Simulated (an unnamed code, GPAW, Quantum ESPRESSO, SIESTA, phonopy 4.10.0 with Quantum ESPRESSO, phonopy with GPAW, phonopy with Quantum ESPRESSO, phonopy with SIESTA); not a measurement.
# Cs3HO (Pm-3m): frozen phonons in the unit cell

Wanted: relaxed cell and Γ modes of Cs3HO (Pm-3m), from more than one program.

Calculated with Quantum ESPRESSO 7.5; DFT LDA, scalar-relativistic, plane waves, JTH PAW pseudopotentials (first level).

The structure was built from a prototype and need not be the compound's stable phase.

## Step 1: Starting point

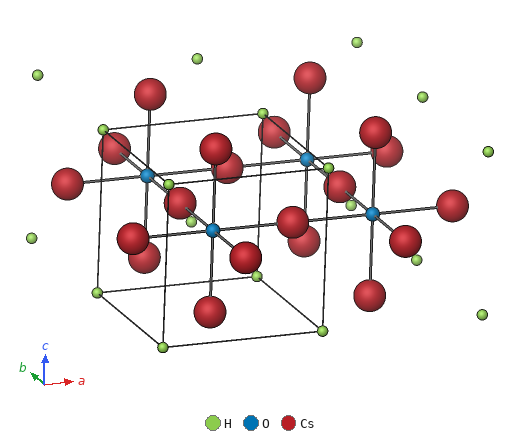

The cell as given, slightly off an axis (hydrogen green, oxygen blue, caesium red). 2×2×1 cells are drawn. Some periodic images of atoms are drawn too.

## Step 2: A first look

A cheap run with smearing and empty bands tells whether the crystal has a gap, which sets the smearing width and the k meshes later on.

This step: DFT PBEsol, scalar-relativistic, plane waves, PAW; PAW set soft_1 (unnamed code).

The input, input.yaml:

```yaml
crystal:
  lattice:
    - [5.833, 0.0, 0.0]
    - [0.0, 5.833, 0.0]
    - [0.0, 0.0, 5.833]
  atoms:
    - { symbol: H, position: [0.0, 0.0, 0.0] }
    - { symbol: O, position: [0.5, 0.5, 0.5] }
    - { symbol: Cs, position: [0.5, 0.5, 0.0] }
    - { symbol: Cs, position: [0.5, 0.0, 0.5] }
    - { symbol: Cs, position: [0.0, 0.5, 0.5] }
kpoints:
  mp_grid: { grid: [4, 4, 4] }
hamiltonian:
  xc: pbesol
  pseudopotentials: { kind: paw, paw: { folder: soft_1 }, xc_functional: pbe }
scf:
  occupations: { method: gaussian, width: 0.1 }
output:
  forces: true
  stress: true
  eigenvalues: true
```

Command:

```
$ dft run input.yaml --threads 2 --pin off --max-ram 5120MiB --backend cpu --events-out ev --progress --plain --runs-dir out
```

Numbers of over 12 decimals in the logs are rounded to 6 here.

Log:

```text
Engine: dft, aarch64-unknown-linux-gnu
Pseudopotentials: kind: paw
Pseudopotential: H, paw, valence charge 1, recommended cutoff 420 eV (normal), soft_1/H.paw
Pseudopotential: O, paw, valence charge 6, recommended cutoff 420 eV (normal), soft_1/O.paw
Pseudopotential: Cs, paw, valence charge 9, recommended cutoff 420 eV (normal), soft_1/Cs.paw
Functional definition: PBEsol
  exchange = pbesol_x
  correlation = pbesol_c
Crystal: 5 atoms, lattice volume = 198.461 Å³
Basis set: ecut = 420 eV, 3887 PW (Γ), exchange–correlation on 80×80×80 points (8 copies of the dense FFT grid, shifted against one another)
Bands: 22, of which v1, the nominal top of the filled ones, is band 17 counted from 1 (16 counted from 0)
Symmetry: 48 space group operations
Space group: Pm-3m (ITA 221), of the structure as read, at distance tolerance 5.8e-5 Å
k-points: 10 of 64
Non-local potential: H, projectors of the file, l = 0: 2, l = 1: 1
[...]
--- Forces (eV/Å), atoms counted from 1 ---
  atom   1  H     -0.00000000     0.00000000    -0.00000000
  atom   2  O      0.00000000    -0.00000000    -0.00000000
  atom   3  Cs     0.00000000     0.00000000     0.00000000
  atom   4  Cs     0.00000000    -0.00000000    -0.00000000
  atom   5  Cs     0.00000000     0.00000000    -0.00000000
  max |Σ_I F_I| component: 3.27e-29 eV/Å
--- Stress (GPa, compression-positive) ---
       -0.992025      -0.000000       0.000000
        0.000000      -0.992025       0.000000
        0.000000       0.000000      -0.992025
  P = ⅓ Tr σ = -0.9920 GPa (-9.920 kbar)
--- Band table (eV; the first three rows and the last of 10) ---
  k-point 0: bands = [... 13 lower, 2.2531, 4.3951, 4.3951, 4.3951, 6.1343, 6.1343, 6.4659, 6.8458, ... 1 higher]
  k-point 1: bands = [... 13 lower, 2.4729, 3.8537, 4.3543, 4.3543, 5.7418, 6.6263, 6.7406, 7.0101, ... 1 higher]
  k-point 2: bands = [... 13 lower, 2.7327, 3.3855, 4.3203, 4.3203, 5.2571, 7.2457, 7.2457, 7.2475, ... 1 higher]
  k-point 9: bands = [... 13 lower, 2.5739, 3.0839, 3.0839, 3.0839, 7.3277, 7.3277, 7.3277, 7.6299, ... 1 higher]
[key lines of the parts left out:]
SCF converged after 10 iterations
Free energy (F): -17334.552940 eV
Fermi energy:    4.826592 eV
```

The job ended after 2.9 s (2 threads of Arm Neoverse V1, shared host; peak memory 0.41 GiB; 5.3 s of CPU time).

Numbers from this step:

* pressure: -0.9920 GPa
* gap on the k-mesh: 0.8620 eV
* volume per atom: 39.69 Å³

A gap of 0.86 eV opens on this mesh, so the crystal is taken as an insulator; the start stands at -0.99 GPa.

## Step 3: Relaxing the cell, Quantum ESPRESSO LDA

A level has its own equilibrium cell, which is sought here; levels that aren't relaxed below take the first one's cell. Plane waves with JTH PAW potentials: the basis doesn't move with the atoms and converges with the cutoff.

This step: DFT LDA, scalar-relativistic, plane waves, JTH PAW pseudopotentials (Quantum ESPRESSO 7.5).

The input, relax.py:

```python
import os
import numpy as np
from ase.io import read, write
from ase.calculators.espresso import Espresso, EspressoProfile
from ase.constraints import FixSymmetry
from ase.optimize import BFGS
from ase.filters import FrechetCellFilter

def calculator(label):
    return Espresso(profile=EspressoProfile(command='mpirun -n 2 pw.x -nk 2', pseudo_dir=os.path.abspath('pseudo')), directory=label,
                    pseudopotentials={'H': 'H.upf', 'O': 'O.upf', 'Cs': 'Cs.upf'}, kpts=(4, 4, 4),
                    input_data=dict(ecutwfc=68.0, ecutrho=340.0, occupations='smearing', smearing='gaussian', degauss=0.002, conv_thr=1e-10,
                                    mixing_beta=0.7, electron_maxstep=200, tprnfor=True, tstress=True))

atoms = read('POSCAR')
atoms.set_constraint(FixSymmetry(atoms, symprec=1e-3))
atoms.calc = calculator('relax')
opt = BFGS(FrechetCellFilter(atoms), trajectory='relax.traj')
if not opt.run(fmax=0.002, steps=80):
    raise RuntimeError('relaxation not converged')
print('cell', atoms.cell.cellpar().round(4), 'volume per atom', round(atoms.get_volume() / len(atoms), 4))
```

The input, POSCAR:

```
H  O  Cs
 1.0000000000000000
     5.8330000000000002    0.0000000000000000    0.0000000000000000
     0.0000000000000000    5.8330000000000002    0.0000000000000000
     0.0000000000000000    0.0000000000000000    5.8330000000000002
 H   O   Cs 
   1   1   3
Direct
  0.0000000000000000  0.0000000000000000  0.0000000000000000
  0.5000000000000000  0.5000000000000000  0.5000000000000000
  0.5000000000000000  0.5000000000000000  0.0000000000000000
  0.5000000000000000  0.0000000000000000  0.5000000000000000
  0.0000000000000000  0.5000000000000000  0.5000000000000000
```

Command:

```
$ python relax.py
```

Log:

```text
[clock times left out]
Step          Energy          fmax
BFGS:    0   -17038.615658        0.413819
BFGS:    1   -17038.622819        0.403420
BFGS:    2   -17038.742985        0.016587
BFGS:    3   -17038.743281        0.002783
BFGS:    4   -17038.743264        0.000097
cell [ 5.6052  5.6052  5.6052 90.     90.     90.    ] volume per atom 35.2219
```

The steps of the relaxation:

```csv
step,energy less that of the first step (eV),volume (Å³)
1,0.0000,198.46
2,-0.0072,197.76
3,-0.1273,175.40
4,-0.1276,176.23
5,-0.1276,176.11
```

```csv
"conventional cell, symmetrised",before,after,change
a (Å),5.833,5.605,-3.9 %
b (Å),5.833,5.605,-3.9 %
c (Å),5.833,5.605,-3.9 %
volume (Å³/atom),39.69,35.22,-11.3 %
```

Final coordinates:

```
CELL_PARAMETERS angstrom
5.60524 0.00000 0.00000
0.00000 5.60524 0.00000
0.00000 0.00000 5.60524
ATOMIC_POSITIONS crystal
H 0.00000 0.00000 0.00000
O 0.50000 0.50000 0.50000
Cs 0.50000 0.50000 0.00000
Cs 0.50000 0.00000 0.50000
Cs 0.00000 0.50000 0.50000
```

Numbers from this step:

- volume per atom: 35.22 Å³

The cutoff is raised for this step, since the stress converges more slowly than the forces and a low one would shrink the cell.

## Step 4: Displaced cells, Quantum ESPRESSO LDA (own cell)

At the zone centre all cells move alike, so single atoms of the unit cell are moved, by 0.02 Å along the few directions that symmetry leaves unlike.

The input, forces.py:

```python
import os
import numpy as np
from ase.io import read, write
from ase.calculators.espresso import Espresso, EspressoProfile
from glob import glob

def calculator(label):
    return Espresso(profile=EspressoProfile(command='mpirun -n 2 pw.x -nk 2', pseudo_dir=os.path.abspath('pseudo')), directory=label,
                    pseudopotentials={'H': 'H.upf', 'O': 'O.upf', 'Cs': 'Cs.upf'}, kpts=(4, 4, 4),
                    input_data=dict(ecutwfc=50.0, ecutrho=250.0, occupations='smearing', smearing='gaussian', degauss=0.002, conv_thr=1e-10,
                                    mixing_beta=0.7, electron_maxstep=200, tprnfor=True, tstress=False))

forces = []
for name in sorted(glob('POSCAR-*')):
    atoms = read(name, format='vasp')
    atoms.calc = calculator(name.replace('POSCAR', 'disp'))
    forces.append(atoms.get_forces())
    print(name, 'energy', round(atoms.get_potential_energy(), 6), 'eV  largest force', round(float(abs(forces[-1]).max()), 5), 'eV/A', flush=True)
np.save('forces.npy', np.array(forces))
```

The input, POSCAR:

```
H  O  Cs
 1.0000000000000000
     5.6052399000000026    0.0000000000000000    0.0000000000000000
     0.0000000000000000    5.6052399000000026    0.0000000000000000
     0.0000000000000000    0.0000000000000000    5.6052399000000026
 H   O   Cs 
   1   1   3
Direct
  0.0000000000000000  0.0000000000000000  0.0000000000000000
  0.5000000000000000  0.5000000000000000  0.5000000000000000
  0.5000000000000000  0.5000000000000000  0.0000000000000000
  0.5000000000000000  0.0000000000000000  0.5000000000000000
  0.0000000000000000  0.5000000000000000  0.5000000000000000
```

The input, displace.py:

```python
import phonopy
from phonopy.interface.calculator import read_crystal_structure, write_supercells_with_displacements

cell, info = read_crystal_structure('POSCAR', interface_mode='vasp')
ph = phonopy.Phonopy(cell, supercell_matrix=[1, 1, 1], primitive_matrix='P')
ph.generate_displacements(distance=0.02)
write_supercells_with_displacements('vasp', ph.supercell, ph.supercells_with_displacements)
ph.save('phonopy_disp.yaml')
print(len(ph.supercells_with_displacements), 'displaced supercells of', len(ph.supercell), 'atoms')
```

Command:

```
$ python displace.py
$ python forces.py
```

Log:

```text
POSCAR-001 energy -17038.675712 eV  largest force 0.00383 eV/A
POSCAR-002 energy -17038.675723 eV  largest force 0.02356 eV/A
POSCAR-003 energy -17038.675454 eV  largest force 0.03973 eV/A
```

The largest force components lie between 0.0038 and 0.040 eV/Å; forces this small want a tight SCF. The forces are taken at 50 Ry, well under the cutoff of the relaxation, so they carry a larger basis error.

## Step 5: Force constants by phonopy, Quantum ESPRESSO LDA (own cell)

Forces over shifts give the constants, symmetry fills in the rest, and the drift of the forces is removed so that the acoustic modes vanish at Γ.

The input, phonons.py:

```python
import numpy as np
import phonopy

ph = phonopy.load('phonopy_disp.yaml', produce_fc=False, is_nac=False)
f = np.load('forces.npy')
ph.forces = f - f.mean(axis=1, keepdims=True)
ph.produce_force_constants()
ph.symmetrize_force_constants()
ph.run_qpoints([[0, 0, 0]])
print('THz', np.round(ph.qpoints.frequencies[0], 3))
ph.set_irreps([0, 0, 0], degeneracy_tolerance=0.05)
ph.show_irreps()
```

Command:

```
$ python phonons.py
```

Log:

```text
THz [-4.862 -4.862 -4.862 -1.304 -1.304 -1.304 -1.023 -1.023 -1.023 -0.
  0.     0.     3.272  3.272  3.272]

-------------------------------
  Irreducible representations
-------------------------------
q-point: [0. 0. 0.]
Point group: m-3m
Point group at q-point: m-3m

Original rotation matrices:

     1         2         3         4         5         6
 --------  --------  --------  --------  --------  --------
  1  0  0  -1  0  0   0 -1  0   0  1  0  -1  0  0   1  0  0
  0  1  0   0 -1  0   1  0  0  -1  0  0   0 -1  0   0  1  0
  0  0  1   0  0 -1   0  0  1   0  0 -1   0  0  1   0  0 -1

     7         8         9        10        11        12
 --------  --------  --------  --------  --------  --------
  0  1  0   0 -1  0   1  0  0  -1  0  0   0 -1  0   0  1  0
 -1  0  0   1  0  0   0 -1  0   0  1  0  -1  0  0   1  0  0
  0  0  1   0  0 -1   0  0 -1   0  0  1   0  0 -1   0  0  1

    13        14        15        16        17        18
 --------  --------  --------  --------  --------  --------
 -1  0  0   1  0  0   0  1  0   0 -1  0   0  0  1   0  0 -1
  0  1  0   0 -1  0   1  0  0  -1  0  0   1  0  0  -1  0  0
  0  0 -1   0  0  1   0  0 -1   0  0  1   0  1  0   0 -1  0

    19        20        21        22        23        24
 --------  --------  --------  --------  --------  --------
  0  0  1   0  0 -1   0  0  1   0  0 -1   0  0  1   0  0 -1
  0 -1  0   0  1  0  -1  0  0   1  0  0   0  1  0   0 -1  0
  1  0  0  -1  0  0   0 -1  0   0  1  0  -1  0  0   1  0  0

    25        26        27        28        29        30
 --------  --------  --------  --------  --------  --------
  0  0 -1   0  0  1   0  0 -1   0  0  1   0  0 -1   0  0  1
  1  0  0  -1  0  0   0 -1  0   0  1  0  -1  0  0   1  0  0
  0 -1  0   0  1  0  -1  0  0   1  0  0   0  1  0   0 -1  0

    31        32        33        34        35        36
 --------  --------  --------  --------  --------  --------
  0  0 -1   0  0  1   0  1  0   0 -1  0   1  0  0  -1  0  0
[...]
37        38        39        40        41        42
 --------  --------  --------  --------  --------  --------
[...]
43        44        45        46        47        48
 --------  --------  --------  --------  --------  --------
[...]
Transformation matrix:

 1.000  0.000  0.000
 0.000  1.000  0.000
 0.000  0.000  1.000

Rotation matrices after transformation matrix:

     E         i        C4        S4       C4^2       sgh
 --------  --------  --------  --------  --------  --------
[...]
C4        S4       C4^2       sgh       C2        sgd
 --------  --------  --------  --------  --------  --------
[...]
C4^2       sgh       C2        sgd       C3        S6
 --------  --------  --------  --------  --------  --------
[...]
C2        sgd       C3        S6        C4        S4
 --------  --------  --------  --------  --------  --------
[...]
C3        S6        C2        sgd       C3        S6
 --------  --------  --------  --------  --------  --------
[...]
C4        S4        C3        S6        C4        S4
 --------  --------  --------  --------  --------  --------
[...]
0  1  0   0 -1  0   0  0  1   0  0 -1   0  0  1   0  0 -1
  1  0  0  -1  0  0   1  0  0  -1  0  0   0 -1  0   0  1  0

    C3        S6        C2        sgd       C3        S6
 --------  --------  --------  --------  --------  --------
  0 -1  0   0  1  0  -1  0  0   1  0  0   0 -1  0   0  1  0
  0  0  1   0  0 -1   0  0  1   0  0 -1   0  0 -1   0  0  1
 -1  0  0   1  0  0   0  1  0   0 -1  0   1  0  0  -1  0  0

    C2        sgd       C3        S6        C4        S4
 --------  --------  --------  --------  --------  --------
 -1  0  0   1  0  0   0  1  0   0 -1  0   1  0  0  -1  0  0
  0  0 -1   0  0  1   0  0 -1   0  0  1   0  0 -1   0  0  1
  0 -1  0   0  1  0  -1  0  0   1  0  0   0  1  0   0 -1  0

Character table:

  1 (  -4.862): T1u
    ( 3,   0.0) ( 3, 180.0) ( 1,   0.0) ( 1, 180.0) ( 1, 180.0) ( 1,   0.0)
    ( 1,   0.0) ( 1, 180.0) ( 1, 180.0) ( 1,   0.0) ( 1, 180.0) ( 1,   0.0)
    ( 1, 180.0) ( 1,   0.0) ( 1, 180.0) ( 1,   0.0) ( 0,   0.0) ( 0,   0.0)
    ( 1, 180.0) ( 1,   0.0) ( 0,   0.0) ( 0,   0.0) ( 1,   0.0) ( 1, 180.0)
    ( 0,   0.0) ( 0,   0.0) ( 1, 180.0) ( 1,   0.0) ( 0,   0.0) ( 0,   0.0)
    ( 1,   0.0) ( 1, 180.0) ( 0,   0.0) ( 0,   0.0) ( 1,   0.0) ( 1, 180.0)
    ( 0,   0.0) ( 0,   0.0) ( 1, 180.0) ( 1,   0.0) ( 0,   0.0) ( 0,   0.0)
    ( 1, 180.0) ( 1,   0.0) ( 0,   0.0) ( 0,   0.0) ( 1,   0.0) ( 1, 180.0)

  4 (  -1.304): T1u
    ( 3,   0.0) ( 3, 180.0) ( 1,   0.0) ( 1, 180.0) ( 1, 180.0) ( 1,   0.0)
    ( 1,   0.0) ( 1, 180.0) ( 1, 180.0) ( 1,   0.0) ( 1, 180.0) ( 1,   0.0)
    ( 1, 180.0) ( 1,   0.0) ( 1, 180.0) ( 1,   0.0) ( 0,   0.0) ( 0,   0.0)
    ( 1, 180.0) ( 1,   0.0) ( 0,   0.0) ( 0,   0.0) ( 1,   0.0) ( 1, 180.0)
    ( 0,   0.0) ( 0,   0.0) ( 1, 180.0) ( 1,   0.0) ( 0,   0.0) ( 0,   0.0)
    ( 1,   0.0) ( 1, 180.0) ( 0,   0.0) ( 0,   0.0) ( 1,   0.0) ( 1, 180.0)
    ( 0,   0.0) ( 0,   0.0) ( 1, 180.0) ( 1,   0.0) ( 0,   0.0) ( 0,   0.0)
    ( 1, 180.0) ( 1,   0.0) ( 0,   0.0) ( 0,   0.0) ( 1,   0.0) ( 1, 180.0)

  7 (  -1.023): T2u
[...]
10 (  -0.000): T1u
[...]
13 (   3.272): T1u
    ( 3,   0.0) ( 3, 180.0) ( 1,   0.0) ( 1, 180.0) ( 1, 180.0) ( 1,   0.0)
    ( 1,   0.0) ( 1, 180.0) ( 1, 180.0) ( 1,   0.0) ( 1, 180.0) ( 1,   0.0)
    ( 1, 180.0) ( 1,   0.0) ( 1, 180.0) ( 1,   0.0) ( 0,   0.0) ( 0,   0.0)
    ( 1, 180.0) ( 1,   0.0) ( 0,   0.0) ( 0,   0.0) ( 1,   0.0) ( 1, 180.0)
    ( 0,   0.0) ( 0,   0.0) ( 1, 180.0) ( 1,   0.0) ( 0,   0.0) ( 0,   0.0)
    ( 1,   0.0) ( 1, 180.0) ( 0,   0.0) ( 0,   0.0) ( 1,   0.0) ( 1, 180.0)
    ( 0,   0.0) ( 0,   0.0) ( 1, 180.0) ( 1,   0.0) ( 0,   0.0) ( 0,   0.0)
    ( 1, 180.0) ( 1,   0.0) ( 0,   0.0) ( 0,   0.0) ( 1,   0.0) ( 1, 180.0)
```

Worked out from the results:

```
highest optical zone-centre mode (no LO-TO term) : 109.1 cm⁻¹
lowest optical zone-centre mode                  : -162.2 cm⁻¹
```

No LO-TO term; unit eigenvectors of the mass-weighted matrix. The modes at Γ (shares of kinetic energy by element, %) (negative means imaginary):

```csv
mode,frequency (cm⁻¹),symmetry,H %,O %,Cs %
1,-162.2,T1u,73,16,11
2,-162.2,T1u,73,16,11
3,-162.2,T1u,73,16,11
4,-43.5,T1u,27,54,19
5,-43.5,T1u,27,54,19
6,-43.5,T1u,27,54,19
7,-34.1,T2u,0,0,100
8,-34.1,T2u,0,0,100
9,-34.1,T2u,0,0,100
10,0.0,T1u,0,4,96
11,0.0,T1u,0,4,96
12,0.0,T1u,0,4,96
13,109.1,T1u,0,26,74
14,109.1,T1u,0,26,74
15,109.1,T1u,0,26,74
```

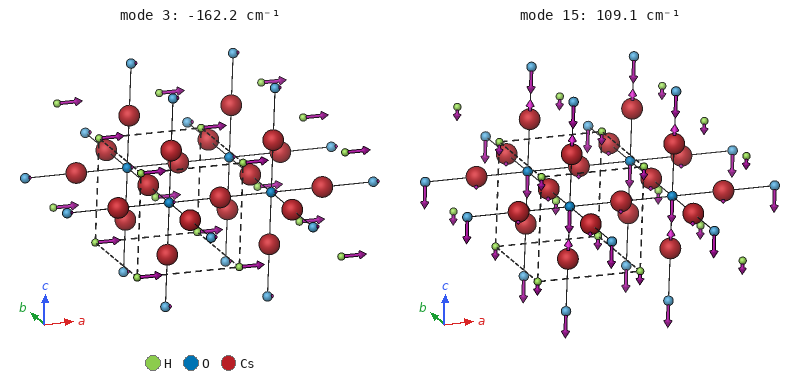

Displacement patterns of modes 3 and 15 at Γ; arrows are exaggerated. 2×2×1 cells are drawn. Some periodic images of atoms are drawn too.

The lowest optical mode at Γ is imaginary, 162i cm⁻¹.

## Step 6: Forces on displaced atoms, GPAW LDA

Plane waves don't move with the atoms and converge with the cutoff; the PAW setups add fixed atomic parts.

This step: DFT LDA, scalar-relativistic, plane waves, GPAW PAW setups (GPAW 26.7.0).

The input, forces.py:

```python
import os
import numpy as np
from ase.io import read, write
from gpaw import GPAW, PW, FermiDirac
from glob import glob
from ase.parallel import parprint, world

def calculator(label):
    return GPAW(mode=PW(650), xc='LDA', kpts={'size': (4, 4, 4), 'gamma': True}, occupations=FermiDirac(0.01),
                convergence={'forces': 1e-4, 'density': 1e-7}, maxiter=200, txt=label + '.txt')

forces = []
for name in sorted(glob('POSCAR-*')):
    atoms = read(name, format='vasp')
    atoms.calc = calculator(name.replace('POSCAR', 'disp'))
    forces.append(atoms.get_forces())
    parprint(name, 'energy', round(atoms.get_potential_energy(), 6), 'eV  largest force', round(float(abs(forces[-1]).max()), 5), 'eV/A', flush=True)
if world.rank == 0:
    np.save('forces.npy', np.array(forces))
```

POSCAR is that of step 4.

displace.py is that of step 4.

Command:

```
$ python displace.py
$ mpirun -n 2 gpaw python forces.py
```

Log:

```text
POSCAR-001 energy -15.382203 eV  largest force 0.00382 eV/A
POSCAR-002 energy -15.382224 eV  largest force 0.02162 eV/A
POSCAR-003 energy -15.381956 eV  largest force 0.03805 eV/A
```

Worked out from the results:

```yaml
net_force_left_over_by_displaced_cell: 0, 0, 2.00e-5 eV/Å
```

The largest force components lie between 0.0038 and 0.038 eV/Å; forces this small want a tight SCF.

(Continued in part 2 of 2.)

[Host names and launcher messages were left out of these logs when they were recorded.]

[Logs are printed without paths, hosts, clocks, repeated set-up lines and the standing remarks that a program may print on its own settings, such as how far it seeks lower states.]

[Hosts, paths, dates, database ids (printed as entryN), source tags and the programs' standing remarks are cut or masked in the printed files.]
